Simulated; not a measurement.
# SiAg2: a trial structure relaxed, part 3 of 3

Where does SiAg2 go from the start given, CaC2 type (I4/mmm, No. 139)?

DFT PBE, scalar-relativistic, plane waves, PAW.

**4. Full relaxation**

Contents of input.yaml:

```yaml
crystal:
  lattice:
    - [-1.7481385158, 1.7481385158, 4.1901796341]
    - [1.7481385158, -1.7481385158, 4.1901796341]
    - [1.7481385158, 1.7481385158, -4.1901796341]
  atoms:
    - { symbol: Si, position: [0.0, 0.0, 0.0] }
    - { symbol: Ag, position: [0.6649221472, 0.6649221472, 0.0] }
    - { symbol: Ag, position: [0.3350778528, 0.3350778528, 0.0] }
basis:
  ecutwfc: 420
kpoints:
  mp_grid: { grid: [18, 18, 18] }
hamiltonian:
  xc: pbe
scf:
  occupations: { method: gaussian, width: 0.1 }
output:
  forces: true
  stress: true
  eigenvalues: true
relax:
  adjacent_minimum: "off"
  f_tol: 0.01
  max_steps: 80
  cell: { stress_tol: 0.05 }
```

Launch:

```sh
dft run input.yaml --threads 1 --pin off --max-ram 2560MiB --backend cpu --events-out ev --progress --plain --runs-dir out
```

The log of the run:

```text
Warning: RAYON_NUM_THREADS=1 ignored (pool sized by the plan → 1); use --threads N
Engine: dft, aarch64-unknown-linux-gnu
Pseudopotentials: kind: paw
Pseudopotential: Si, paw, valence charge 4, recommended cutoff 420 eV (normal), Si.paw
Pseudopotential: Ag, paw, valence charge 19, recommended cutoff 420 eV (normal), Ag.paw
Functional definition: PBE
  parameter kappa = 0.804
  parameter beta = 0.06672455060314922
  exchange = pbe_x(kappa = kappa, mu = beta*pi^2/3)
  correlation = pbe_c(beta = beta)
Crystal: 3 atoms, lattice volume = 51.221 Å³
Basis set: ecut = 420 eV, 1007 PW (Γ), exchange–correlation on 72×72×72 points (8 copies of the dense FFT grid, shifted against one another)
Bands: 26, of which v1, the nominal top of the filled ones, is band 21 counted from 1 (20 counted from 0)
Symmetry: 16 space group operations
Space group: I4/mmm (ITA 139), of the structure as read, at distance tolerance 3.7e-5 Å
k-points: 480 of 5832
Non-local potential: Si, projectors of the file, l = 0: 2, l = 1: 2, l = 2: 2
Non-local potential: Ag, projectors of the file, l = 0: 3, l = 1: 2, l = 2: 2, l = 3: 1
PAW form: soft (Blöchl's): semilocal exchange-correlation on the pseudo side does not see the compensation charge
PAW one-centre angular grid: Si, 110 points (default); XC on 64 Gauss nodes
PAW one-centre angular grid: Ag, 590 points (default); XC on 64 Gauss nodes
Initial density: superposition of atomic densities (neutral atoms: chi_scale 0, normalization atom), corrected by the library's trained network
Initial wavefunctions: pseudopotential atomic-orbital guess
Functional: x = pbe(κ = 0.804, μ = 0.2195149727645171), c = pbe(β = 0.06672455060314922)
SCF iter   1: F=—  HF=-15816.171592 eV  |F-HF|=—  |Δ(HF+E_count)|=         —  Δρ=1.82e-3  dr2=1.11e-3  ethr=1.77e-3  ⟨swp⟩=5.2  Hψ=49240  notcnv=0
preconditioner: auto → Kerker (q_TF=auto, 2.640 Å⁻¹)  [metal: Δε(μ)=0.014 eV  Ē_g=9.320 eV  σ=0.100 eV  W_gap=0.08  n_scr=14 (ndim 8)  ℏωp=26.5 eV  f_vac=0.000  D(μ)=1.06/eV (n_scr^D=2)]
SCF iter   2: F=—  HF=-15816.172978 eV  |F-HF|=—  |Δ(HF+E_count)|=   1.39e-3  Δρ=1.06e-3  dr2=3.46e-4  ethr=2.64e-6  ⟨swp⟩=2.1  Hψ=22201  notcnv=0
SCF iter   3: F=—  HF=-15816.173059 eV  |F-HF|=—  |Δ(HF+E_count)|=   8.15e-5  Δρ=2.88e-4  dr2=4.82e-5  ethr=8.25e-7  ⟨swp⟩=2.0  Hψ=18479  notcnv=0
SCF iter   4: F=—  HF=-15816.173048 eV  |F-HF|=—  |Δ(HF+E_count)|=   1.15e-5  Δρ=9.06e-5  dr2=4.60e-6  ethr=1.15e-7  ⟨swp⟩=2.5  Hψ=19849  notcnv=0
SCF iter   5: F=—  HF=-15816.173047 eV  |F-HF|=—  |Δ(HF+E_count)|=   7.74e-7  Δρ=2.10e-5  dr2=1.15e-7  ethr=1.10e-8  ⟨swp⟩=2.1  Hψ=18100  notcnv=0
SCF iter   6: F=-15816.173047 eV  HF=-15816.173047 eV  |F-HF|=1.71e-9  |Δ(HF+E_count)|=   5.39e-8  Δρ=6.01e-6  dr2=1.23e-8  ethr=2.38e-10  ⟨swp⟩=5.9  Hψ=42824  notcnv=0
SCF 1 converged in 6 iterations: F = -15816.173047 eV  dr2 = 1.23e-8
relax step   1: F+E_penalty+E_count = -15816.17304683 eV  Δ(F+E_penalty+E_count) = +0.000e0 eV  max|allowed force component| = 3.044e-2 eV/Å  Δτ_max = 0.0000 Å  P = +0.297 GPa  Ω = 51.221 Å³  (6 SCF iters, dr2 threshold 1.00e-7 eV, accepted)
Crystal: 3 atoms, lattice volume = 51.331 Å³
Basis set: ecut = 420 eV, 1015 PW (Γ), exchange–correlation on 72×72×72 points (8 copies of the dense FFT grid, shifted against one another)
Initial density: handed on by an earlier stage of this run
Initial wavefunctions: those handed on with the density
iter 1 solved again at ethr=5.91e-7 eV; its pass at ethr=3.10e-3 eV (dr2=2.48e-4 eV) is discarded
SCF iter   1: F=—  HF=-15816.176241 eV  |F-HF|=—  |Δ(HF+E_count)|=         —  Δρ=7.69e-4  dr2=2.92e-4  ethr=5.91e-7  ⟨swp⟩=2.0  Hψ=69782  notcnv=0
preconditioner: auto → Kerker (q_TF=auto, 2.639 Å⁻¹)  [metal: Δε(μ)=0.010 eV  Ē_g=9.298 eV  σ=0.100 eV  W_gap=0.06  n_scr=14 (ndim 8)  ℏωp=26.4 eV  f_vac=0.000  D(μ)=1.08/eV (n_scr^D=2)]
SCF iter   2: F=—  HF=-15816.176199 eV  |F-HF|=—  |Δ(HF+E_count)|=   4.25e-5  Δρ=4.11e-4  dr2=7.43e-5  ethr=5.91e-7  ⟨swp⟩=2.0  Hψ=18051  notcnv=0
SCF iter   3: F=—  HF=-15816.176193 eV  |F-HF|=—  |Δ(HF+E_count)|=   6.31e-6  Δρ=1.46e-4  dr2=1.26e-5  ethr=1.77e-7  ⟨swp⟩=1.0  Hψ=12486  notcnv=0
SCF iter   4: F=—  HF=-15816.176192 eV  |F-HF|=—  |Δ(HF+E_count)|=   7.37e-7  Δρ=3.22e-5  dr2=6.00e-7  ethr=2.99e-8  ⟨swp⟩=2.7  Hψ=17881  notcnv=0
SCF iter   5: F=-15816.176192 eV  HF=-15816.176192 eV  |F-HF|=2.13e-8  |Δ(HF+E_count)|=   1.02e-7  Δρ=9.26e-6  dr2=4.19e-8  ethr=7.14e-10  ⟨swp⟩=4.9  Hψ=48095  notcnv=0
SCF 2 converged in 5 iterations: F = -15816.176192 eV  dr2 = 4.19e-8
relax step   2: F+E_penalty+E_count = -15816.17619183 eV  Δ(F+E_penalty+E_count) = -3.145e-3 eV  max|allowed force component| = 7.360e-2 eV/Å  Δτ_max = 0.0028 Å  P = -0.036 GPa  Ω = 51.331 Å³  energy of the carried Pulay correction = -3.851e-5 eV  (5 SCF iters, dr2 threshold 3.00e-7 eV, accepted)
Crystal: 3 atoms, lattice volume = 50.991 Å³
Basis set: ecut = 420 eV, 1031 PW (Γ), exchange–correlation on 72×72×72 points (8 copies of the dense FFT grid, shifted against one another)
iter 1 solved again at ethr=3.25e-6 eV; its pass at ethr=3.10e-3 eV (dr2=1.37e-3 eV) is discarded
SCF iter   1: F=—  HF=-15816.180467 eV  |F-HF|=—  |Δ(HF+E_count)|=         —  Δρ=1.77e-3  dr2=1.36e-3  ethr=3.25e-6  ⟨swp⟩=1.1  Hψ=71948  notcnv=0
preconditioner: auto → Kerker (q_TF=auto, 2.641 Å⁻¹)  [metal: Δε(μ)=0.008 eV  Ē_g=9.315 eV  σ=0.100 eV  W_gap=0.05  n_scr=14 (ndim 8)  ℏωp=26.5 eV  f_vac=0.000  D(μ)=0.89/eV (n_scr^D=2)]
SCF iter   2: F=—  HF=-15816.180248 eV  |F-HF|=—  |Δ(HF+E_count)|=   2.19e-4  Δρ=1.06e-3  dr2=4.50e-4  ethr=3.25e-6  ⟨swp⟩=1.0  Hψ=12480  notcnv=0
SCF iter   3: F=—  HF=-15816.180171 eV  |F-HF|=—  |Δ(HF+E_count)|=   7.73e-5  Δρ=2.53e-4  dr2=3.61e-5  ethr=1.07e-6  ⟨swp⟩=2.6  Hψ=18941  notcnv=0
SCF iter   4: F=—  HF=-15816.180161 eV  |F-HF|=—  |Δ(HF+E_count)|=   9.55e-6  Δρ=7.55e-5  dr2=3.19e-6  ethr=8.61e-8  ⟨swp⟩=2.3  Hψ=18851  notcnv=0
SCF iter   5: F=-15816.180161 eV  HF=-15816.180161 eV  |F-HF|=7.68e-8  |Δ(HF+E_count)|=   3.97e-7  Δρ=2.01e-5  dr2=1.95e-7  ethr=7.14e-10  ⟨swp⟩=2.9  Hψ=46167  notcnv=0
the search or the solves at the SCF's close seem to have found levels that the self-consistency loop had missed (the run counts 1). By its estimate they hold under 1e-12 electrons; where the run keeps them, the occupations were computed again with them
SCF 3 converged in 5 iterations: F = -15816.180161 eV  dr2 = 1.95e-7
relax step   3: F+E_penalty+E_count = -15816.18016101 eV  Δ(F+E_penalty+E_count) = -3.969e-3 eV  max|allowed force component| = 6.737e-2 eV/Å  Δτ_max = 0.0159 Å  P = +0.371 GPa  Ω = 50.991 Å³  energy of the carried Pulay correction = +8.015e-5 eV  (5 SCF iters, dr2 threshold 3.00e-7 eV, accepted)
Crystal: 3 atoms, lattice volume = 51.284 Å³
iter 1 solved again at ethr=7.21e-7 eV; its pass at ethr=3.10e-3 eV (dr2=3.03e-4 eV) is discarded
SCF iter   1: F=—  HF=-15816.180828 eV  |F-HF|=—  |Δ(HF+E_count)|=         —  Δρ=7.98e-4  dr2=3.91e-4  ethr=7.21e-7  ⟨swp⟩=2.0  Hψ=61087  notcnv=0
preconditioner: auto → Kerker (q_TF=auto, 2.639 Å⁻¹)  [metal: Δε(μ)=0.005 eV  Ē_g=9.297 eV  σ=0.100 eV  W_gap=0.03  n_scr=14 (ndim 8)  ℏωp=26.4 eV  f_vac=0.000  D(μ)=0.86/eV (n_scr^D=2)]
SCF iter   2: F=—  HF=-15816.180747 eV  |F-HF|=—  |Δ(HF+E_count)|=   8.12e-5  Δρ=3.58e-4  dr2=5.99e-5  ethr=7.21e-7  ⟨swp⟩=2.1  Hψ=17520  notcnv=0
SCF iter   3: F=—  HF=-15816.180722 eV  |F-HF|=—  |Δ(HF+E_count)|=   2.52e-5  Δρ=1.46e-4  dr2=9.20e-6  ethr=1.43e-7  ⟨swp⟩=1.8  Hψ=16055  notcnv=0
SCF iter   4: F=—  HF=-15816.180721 eV  |F-HF|=—  |Δ(HF+E_count)|=   1.09e-6  Δρ=3.28e-5  dr2=4.85e-7  ethr=2.19e-8  ⟨swp⟩=2.2  Hψ=17457  notcnv=0
SCF iter   5: F=-15816.180721 eV  HF=-15816.180721 eV  |F-HF|=1.71e-8  |Δ(HF+E_count)|=   4.39e-8  Δρ=7.89e-6  dr2=3.11e-8  ethr=7.14e-10  ⟨swp⟩=4.7  Hψ=47160  notcnv=0
SCF 4 converged in 5 iterations: F = -15816.180721 eV  dr2 = 3.11e-8
relax step   4: F+E_penalty+E_count = -15816.18072063 eV  Δ(F+E_penalty+E_count) = -5.596e-4 eV  max|allowed force component| = 7.107e-3 eV/Å  Δτ_max = 0.0074 Å  P = -0.162 GPa  Ω = 51.284 Å³  energy of the carried Pulay correction = -2.202e-5 eV  (5 SCF iters, dr2 threshold 3.00e-7 eV, accepted)
Crystal: 3 atoms, lattice volume = 51.196 Å³
iter 1 solved again at ethr=7.63e-8 eV; its pass at ethr=3.10e-3 eV (dr2=3.20e-5 eV) is discarded
SCF iter   1: F=—  HF=-15816.180816 eV  |F-HF|=—  |Δ(HF+E_count)|=         —  Δρ=2.28e-4  dr2=4.10e-5  ethr=7.63e-8  ⟨swp⟩=2.0  Hψ=58874  notcnv=0
preconditioner: auto → Kerker (q_TF=auto, 2.640 Å⁻¹)  [metal: Δε(μ)=0.005 eV  Ē_g=9.298 eV  σ=0.100 eV  W_gap=0.03  n_scr=14 (ndim 8)  ℏωp=26.5 eV  f_vac=0.000  D(μ)=0.87/eV (n_scr^D=2)]
SCF iter   2: F=—  HF=-15816.180806 eV  |F-HF|=—  |Δ(HF+E_count)|=   1.10e-5  Δρ=8.41e-5  dr2=5.46e-6  ethr=7.63e-8  ⟨swp⟩=2.0  Hψ=17290  notcnv=0
SCF iter   3: F=—  HF=-15816.180804 eV  |F-HF|=—  |Δ(HF+E_count)|=   1.31e-6  Δρ=3.83e-5  dr2=1.05e-6  ethr=1.30e-8  ⟨swp⟩=1.4  Hψ=12679  notcnv=0
SCF iter   4: F=-15816.180804 eV  HF=-15816.180804 eV  |F-HF|=1.80e-8  |Δ(HF+E_count)|=   2.15e-7  Δρ=9.57e-6  dr2=3.83e-8  ethr=2.81e-10  ⟨swp⟩=2.9  Hψ=45144  notcnv=0
the search or the solves at the SCF's close seem to have found levels that the self-consistency loop had missed (the run counts 1). By its estimate they hold under 1e-12 electrons; where the run keeps them, the occupations were computed again with them
SCF 5 converged in 4 iterations: F = -15816.180804 eV  dr2 = 3.83e-8
relax step   5: F+E_penalty+E_count = -15816.18080396 eV  Δ(F+E_penalty+E_count) = -8.333e-5 eV  max|allowed force component| = 4.638e-4 eV/Å  Δτ_max = 0.0002 Å  P = +0.001 GPa  Ω = 51.196 Å³  energy of the carried Pulay correction = +8.391e-6 eV  (4 SCF iters, dr2 threshold 1.18e-7 eV, accepted)
Initial wavefunctions: pseudopotential atomic-orbital guess (no wavefunctions were taken with the density)
iter 1 solved again at ethr=4.82e-8 eV; its pass at ethr=3.10e-3 eV (dr2=2.03e-5 eV) is discarded
SCF iter   1: F=—  HF=-15816.180803 eV  |F-HF|=—  |Δ(HF+E_count)|=         —  Δρ=8.92e-5  dr2=5.11e-7  ethr=4.82e-8  ⟨swp⟩=3.0  Hψ=81501  notcnv=0
preconditioner: auto → Kerker (q_TF=auto, 2.640 Å⁻¹)  [metal: Δε(μ)=0.005 eV  Ē_g=9.301 eV  σ=0.100 eV  W_gap=0.03  n_scr=14 (ndim 8)  ℏωp=26.5 eV  f_vac=0.000  D(μ)=0.87/eV (n_scr^D=2)]
SCF iter   2: F=—  HF=-15816.180803 eV  |F-HF|=—  |Δ(HF+E_count)|=   5.14e-7  Δρ=4.56e-5  dr2=1.34e-7  ethr=1.22e-9  ⟨swp⟩=2.1  Hψ=20691  notcnv=0
SCF iter   3: F=—  HF=-15816.180804 eV  |F-HF|=—  |Δ(HF+E_count)|=   1.31e-6  Δρ=4.07e-6  dr2=4.63e-9  ethr=3.20e-10  ⟨swp⟩=2.3  Hψ=21085  notcnv=0
SCF iter   4: F=—  HF=-15816.180804 eV  |F-HF|=—  |Δ(HF+E_count)|=   3.00e-9  Δρ=1.34e-6  dr2=1.06e-9  ethr=1.10e-11  ⟨swp⟩=2.6  Hψ=24172  notcnv=0
SCF iter   5: F=—  HF=-15816.180804 eV  |F-HF|=—  |Δ(HF+E_count)|=  1.36e-10  Δρ=2.70e-7  dr2=7.20e-11  ethr=2.53e-12  ⟨swp⟩=2.6  Hψ=18695  notcnv=0
SCF iter   6: F=-15816.180804 eV  HF=-15816.180804 eV  |F-HF|=0.00e0  |Δ(HF+E_count)|=  1.09e-11  Δρ=5.87e-8  dr2=2.29e-12  ethr=1.00e-12  ⟨swp⟩=5.2  Hψ=50961  notcnv=0
SCF 6 converged in 6 iterations: F = -15816.180804 eV  dr2 = 2.29e-12
relax step   6: F+E_penalty+E_count = -15816.18080427 eV  Δ(F+E_penalty+E_count) = -3.024e-7 eV  max|allowed force component| = 4.194e-4 eV/Å  Δτ_max = 0.0000 Å  P = -0.001 GPa  Ω = 51.196 Å³  stress off target by 3.95e-3 GPa  SCF on the basis re-selected at this cell (its energy is not comparable with the rows above)  (6 SCF iters)
basis re-selected at this cell: Δ(F+E_penalty+E_count) = -3.024e-7 eV, ΔP = -0.002 GPa vs the last step (what re-selecting the basis moved, of the pressure what is left beyond the Pulay correction that the steps carried, after the strain that the cell walked since its last selection, with what the two solves' SCF thresholds leave and, on support functions, any second-order correction that the steps lacked; it is no measure of the basis error at this ecutwfc). This SCF's stress stands 3.95e-3 GPa from its target on what of the cell is left free (relax.cell.stress_tol is 5.00e-2 GPa) and its largest allowed force component is 4.19e-4 eV/Å (relax.f_tol is 1.00e-2 eV/Å): within both
SCF converged after 6 iterations
Free energy (F): -15816.180804 eV
Harris-Foulkes:  -15816.180804 eV  (|F-HF|=0.00e0)
Internal energy: -15816.176441 eV  (E = F + TS)
E sigma→0 (E₀):  -15816.178622 eV
Entropy (-TS):   -0.004364 eV (-1.455 meV/atom)
Fermi energy:    14.761241 eV
--- Per-component energies (eV) ---
  E_band       = -550.849440
  E_kinetic    = 1091.762696
  E_local      = -5469.336118  (includes V_loc(G=0)·N_el)
  E_nonlocal   = 184.401004
  E_hartree    = 2490.669994
  E_xc         = -424.829707
  E_vxc        = -516.451980  (∫ρ·V_xc dr)
  E_paw        = -8314.779639  (= ΣΔE_a)
  E_vpaw       = -822.565703  (= ΣTr[D̂ρ^β])
  E_aug_tail   = 0.000630  (compensation charges beyond the density's cutoff)
  E_ewald      = -5374.065300
  E_smearing   = -0.004364  (= −TS)
  E_closure    = 0.000000  (closes the sum)
  Σ components = -15816.180804   (vs F -15816.180804, Δ=0.00e0)
--- Forces (eV/Å), atoms counted from 1 ---
  atom   1  Si    -0.00000000     0.00000000     0.00000000
  atom   2  Ag     0.00000000    -0.00000000     0.00041940
  atom   3  Ag     0.00000000    -0.00000000    -0.00041940
  max |Σ_I F_I| component: 3.90e-18 eV/Å
--- Stress (GPa, compression-positive) ---
        0.000741       0.000000      -0.000000
        0.000000       0.000741      -0.000000
        0.000000      -0.000000      -0.003952
  P = ⅓ Tr σ = -0.0008 GPa (-0.008 kbar)
--- Band table (eV; the first three rows and the last of 480) ---
  k-point 0: bands = ["-77.7993", "-77.7821", "-41.3342", "-41.2754", "-41.2754", "-41.2341", "-41.2241", "-41.2241", "4.1173", "8.4341", "8.7683", "9.4737", "9.4770", "9.6694", "9.6694", "9.8427", "9.8427", "9.8838", "10.7862", "13.7181", "15.0708", "17.6121", "17.6121", "19.5882", "20.9400", "21.0373"]
  k-point 1: bands = ["-77.7991", "-77.7823", "-41.3341", "-41.2759", "-41.2752", "-41.2332", "-41.2257", "-41.2241", "4.1917", "8.4717", "8.7920", "9.2819", "9.4822", "9.5362", "9.8017", "9.8289", "9.8437", "10.0044", "10.7889", "13.8562", "15.0826", "17.0009", "17.3944", "20.2493", "20.5679", "20.7949"]
  k-point 2: bands = ["-77.7985", "-77.7828", "-41.3337", "-41.2774", "-41.2744", "-41.2307", "-41.2306", "-41.2241", "4.4094", "8.5822", "8.8608", "9.0202", "9.3333", "9.4981", "9.7750", "9.8489", "9.9018", "10.1702", "10.8035", "14.2522", "15.1233", "15.9786", "16.9103", "19.8162", "20.1745", "21.4021"]
  k-point 479: bands = ["-77.7949", "-77.7865", "-41.2948", "-41.2808", "-41.2808", "-41.2738", "-41.2186", "-41.2186", "5.1094", "7.7075", "8.5157", "8.6202", "9.2427", "9.2427", "9.5877", "10.1865", "10.6268", "10.6268", "10.6500", "11.1654", "15.8354", "15.8354", "19.7417", "20.4825", "21.0716", "25.1547"]
--- Relaxed structure (5 steps of the walk, 5 accepted, 1 SCFs on fresh bases) ---
  F+E_penalty+E_count = -15816.18080427 eV   max|allowed force component| = 4.194e-4 eV/Å   (the final SCF, on the basis selected at the relaxed cell)
  cell:  # Å, volume = 51.1965 Å³
    - [-1.721960824800128, 1.721960824800128, 4.316519067005446]
    - [1.721960824800128, -1.721960824800128, 4.316519067005446]
    - [1.721960824800128, 1.721960824800128, -4.316519067005446]
  atoms:
    - { symbol: Si, position: [-1.8759257208332638e-19, -1.8759257208332635e-19, 1.3771291054601245e-35] }
    - { symbol: Ag, position: [0.6624502896929241, 0.6624502896929241, 4.0396896718362665e-36] }
    - { symbol: Ag, position: [0.3375497103070755, 0.3375497103070755, 3.8784323304236904e-36] }
```

It took 3.8 min on 1 thread of Arm Neoverse V1, shared host; peak memory 0.74 GiB.

Relaxation path:

| step | E - E(step 1) (eV/cell) | largest force component (eV/Å) | pressure (GPa) | volume (Å³) |
| --- | --- | --- | --- | --- |
| 1 | 0.0000 | 0.0304 | 0.30 | 51.22 |
| 2 | -0.0031 | 0.0736 | -0.04 | 51.33 |
| 3 | -0.0071 | 0.0674 | 0.37 | 50.99 |
| 4 | -0.0077 | 0.0071 | -0.16 | 51.28 |
| 5 | -0.0078 | 0.0005 | 0.00 | 51.20 |
| 6 | -0.0078 | 0.0004 | 0.00 | 51.20 |

Step 1 is the start. Step 6 repeats the geometry before it on a plane-wave basis chosen anew for that cell, so its energy need not be comparable with the rows above.

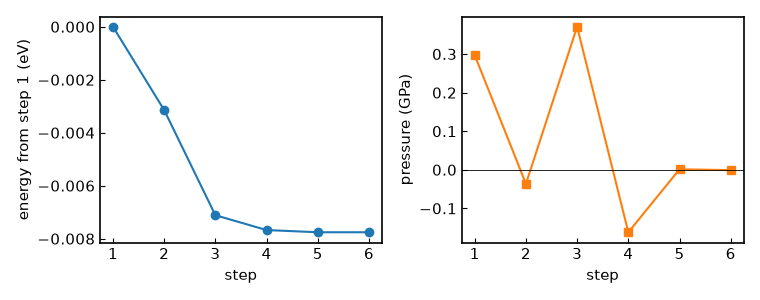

Energy and pressure along the relaxation.

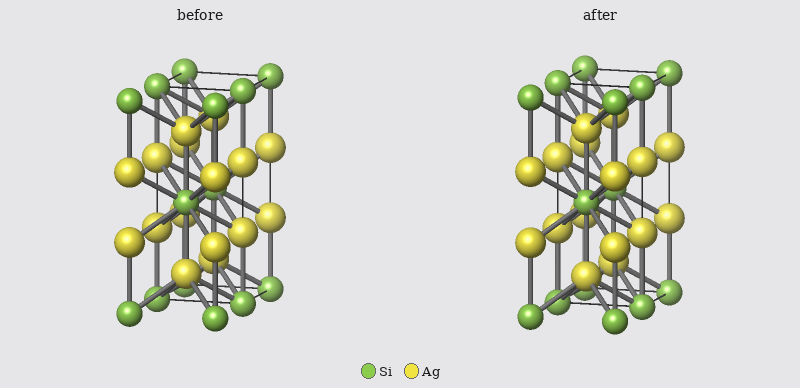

Before and after, at one scale.

Lengths and angles in the start's conventional setting:

|  | before | after | change |
| --- | --- | --- | --- |
| a (Å) | 3.496 | 3.444 | -1.5 % |
| b (Å) | 3.496 | 3.444 | -1.5 % |
| c (Å) | 8.380 | 8.633 | +3.0 % |
| volume (Å³/atom) | 17.07 | 17.07 | 0.0 % |
| shortest distance (Å) | 2.764 | 2.805 | +1.5 % |
| space group (0.01 Å) | I4/mmm | I4/mmm | same |

The run keeps the 16 symmetry operations of the start, so it could not have lowered the symmetry.

**5. The same system, input altered**

Contents of input.yaml:

```yaml
crystal:
  lattice:
    - [-1.7219608248, 1.7219608248, 4.316519067]
    - [1.7219608248, -1.7219608248, 4.316519067]
    - [1.7219608248, 1.7219608248, -4.316519067]
  atoms:
    - { symbol: Si, position: [0.0, 0.0, 0.0] }
    - { symbol: Ag, position: [0.6624502897, 0.6624502897, 0.0] }
    - { symbol: Ag, position: [0.3375497103, 0.3375497103, 0.0] }
basis:
  ecutwfc: "40 Ry/bohr"
kpoints:
  mp_grid: { grid: [18, 18, 18] }
hamiltonian:
  xc: pbe
scf:
  occupations: { method: gaussian, width: 0.1 }
  max_iter: 50
output:
  forces: true
  eigenvalues: true
  stress: true
```

Launch:

```sh
dft run input.yaml --threads 1 --pin off --max-ram 2560MiB --backend cpu --events-out ev --progress --plain --runs-dir out
```

The log of the run:

```text
Error: YAML parse error: error: line 11 column 12: unknown unit factor `Ry/bohr`
  --> <input>:11:12
   |
 9 |     - { symbol: Ag, position: [0.3375497103, 0.3375497103, 0.0] }
10 | basis:
11 |   ecutwfc: "40 Ry/bohr"
   |            ^ unknown unit factor `Ry/bohr`
12 | kpoints:
13 |   mp_grid: { grid: [18, 18, 18] }
   |
```

Run time: 0.02 s. Hardware: 1 thread of Arm Neoverse V1, shared host; peak memory 0.021 GiB.

**6. Reading the log**

The program refused the input before any cycle. It says: «line 11 column 12: unknown unit factor `Ry/bohr`»

In the input, basis.ecutwfc is 40 Ry/bohr. The trouble is the unit typed with the number.

Fix: set basis.ecutwfc to 420.

**7. Results**

This closing draws on all 3 parts. Changes of volume or cell count from the first structure of part 1.

Formation energies count from the elements, computed with the same settings in runs not shown here.

```
                          quantity                                                                      value
               cell (conventional)  a = 3.444 Å, b = 3.444 Å, c = 8.633 Å, α = 90.00°, β = 90.00°, γ = 90.00°
                       space group                                                           I4/mmm (No. 139)
                            volume                                                              17.07 Å³/atom
                   gap on the mesh                                                               none (metal)
formation energy from the elements                                                             +0.244 eV/atom
```

The space group stayed I4/mmm, and from the first guess the volume went from 18.95 to 17.07 Å³/atom. The formation energy of +0.24 eV/atom is positive, so the elements lie lower than this structure; another structure of the compound can lie lower. Where forces pass 15 eV/Å atoms stand far too close, the PAW spheres overlap strongly and those numbers are rough.
